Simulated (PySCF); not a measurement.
**C$_{4}$H$_{11}$FSSi (SMILES CC(C)(CS)[SiH2]F): density, localisation and related maps**

Input

```
{"job": {"kind": "uv", "xc": "CAM-B3LYP", "basis": "def2-SVPD", "nstates": 8, "ntriplets": 3}, "charge": 0, "multiplicity": 1}
C     -1.102586     0.246520    -1.290426
C     -0.126759     0.167408    -0.110182
C     -0.262381     1.436552     0.734461
C      1.286799     0.099460    -0.686643
S      2.588122    -0.185401     0.565654
Si    -0.521564    -1.375667     0.956069
F     -2.121033    -1.385001     1.151966
H     -1.039316    -0.643840    -1.913706
H     -2.123594     0.336825    -0.928115
H     -0.882378     1.114442    -1.911897
H     -1.242791     1.483842     1.202791
H      0.494729     1.460069     1.515800
H     -0.137925     2.323544     0.112969
H      1.557132     1.049121    -1.152967
H      1.376639    -0.691551    -1.430375
H      2.461607    -1.508225     0.634546
H      0.017832    -1.311486     2.302200
H     -0.231294    -2.610296     0.236199
```

Command:

```sh
OMP_NUM_THREADS=1 python probes_run.py task.json out
```

Geometry: GFN2-xTB.

Level of theory: CAM-B3LYP/def2-SVPD, SCF density, gas phase in PySCF 2.14.0.

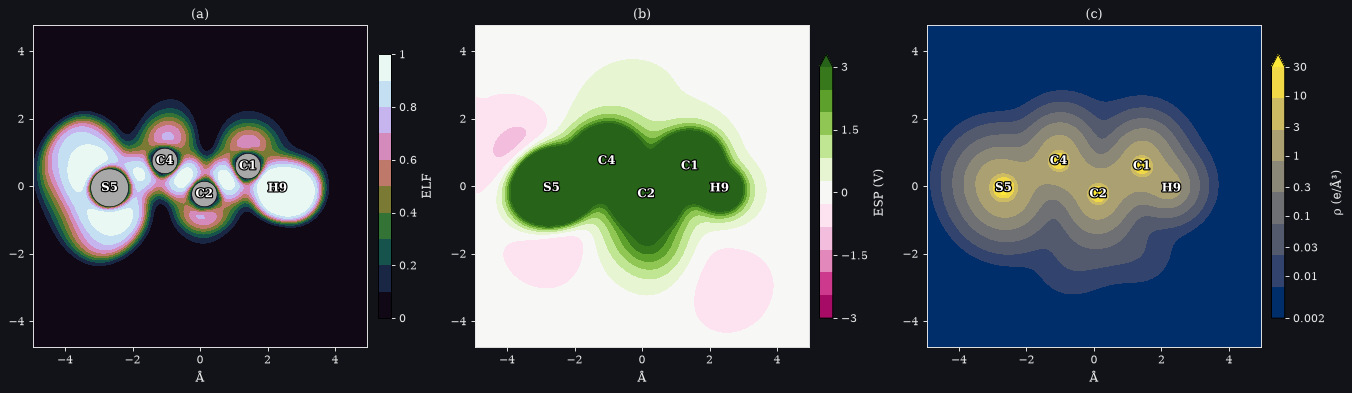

Figure 1. (a) ELF; (b) molecular electrostatic potential; (c) total electron density on the plane of atoms C1, C2 and C4. Grey discs cover the atomic cores in the ELF map.

Describe what can be read from this map.

The plane passes through C, S and H nuclei. C–C (1.53 Å): ρ is about 1.7 e/Å³ halfway; the ELF peaks at about 0.95 between the atoms, as expected for a shared electron pair. C–S (1.83 Å): the density is about 1.2 e/Å³ at the midpoint; the ELF peaks at about 0.95 between the atoms, as expected for a shared electron pair. C–H (1.09 Å): ρ is about 2 e/Å³ halfway; the ELF climbs to about 1 towards the hydrogen, as it does in any bond to H; a covalent bond by its length. The ELF also peaks beside S5, away from the bonds: lone-pair regions. In this plane, outside the dense part of the molecule, the potential is most negative (−1.0 V) near S5.

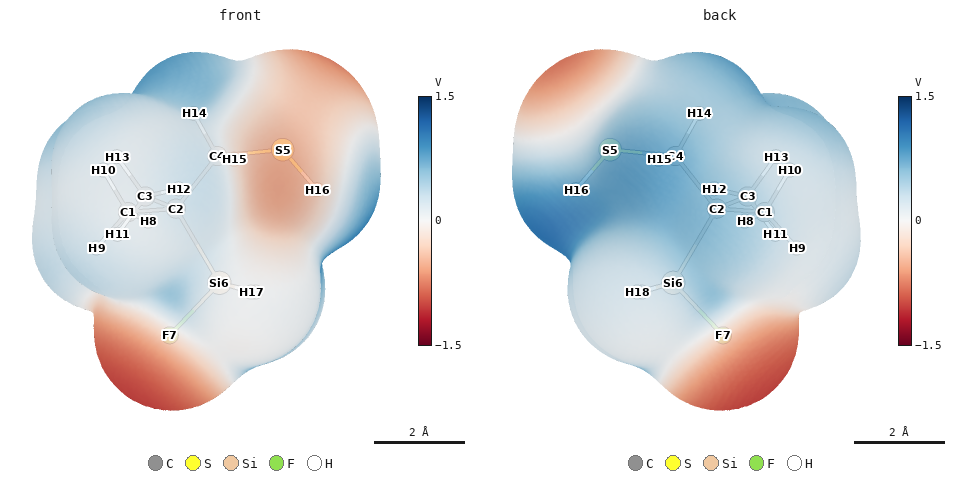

Figure 2. The electrostatic potential painted on the density surface at 0.001 e/bohr³, seen from the front and from behind; the colour scale runs from red (negative) to blue (positive).

Which sites attract a positive test charge, and which a negative one?

A positive charge is drawn to the negative regions and a negative charge to the positive ones. The most negative region (about −1.0 V) lies over F7, the most positive (about +1.1 V) over H16.

Run time: the TDDFT CAM-B3LYP/def2-SVPD run behind this (18 atoms in its input) needed 1.8 min of wall time on one thread of Arm Neoverse N1, with a peak memory of 1.1 GiB. The host was shared with other jobs.
